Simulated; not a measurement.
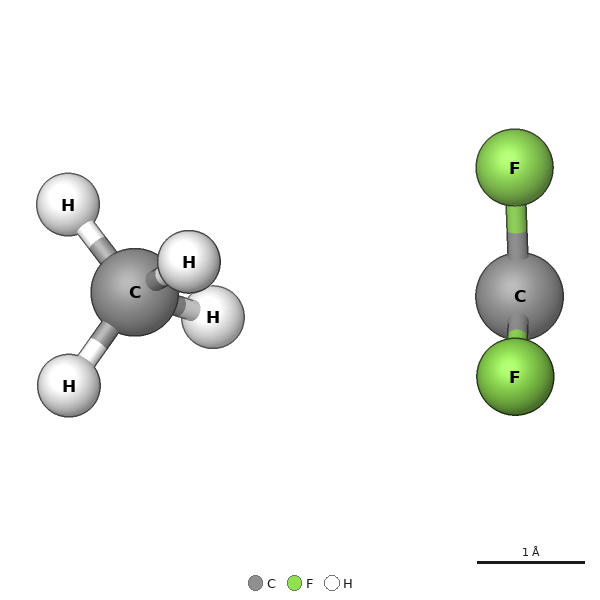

The geometry was computed by an optimisation with PBE0-D4/def2-TZVP. No frequency run is at hand to confirm it as a minimum.

### Give the formula.

C2H4F2, 8 atoms: 2 carbon, 4 hydrogen and 2 fluorine. Judged by distances it falls into 2 fragments: CF2, CH4.

### Which point group does it belong to?

Cs.

### How many sets of symmetry-equivalent atoms are there?

6: 1 C, 2 F, 1 H, 1 C, 2 H, 1 H.

Time and hardware: the PBE0-D4/def2-TZVP run behind this (8 atoms in its input) needed 23 s of wall time on 2 threads (processor not recorded). The program was a development build.
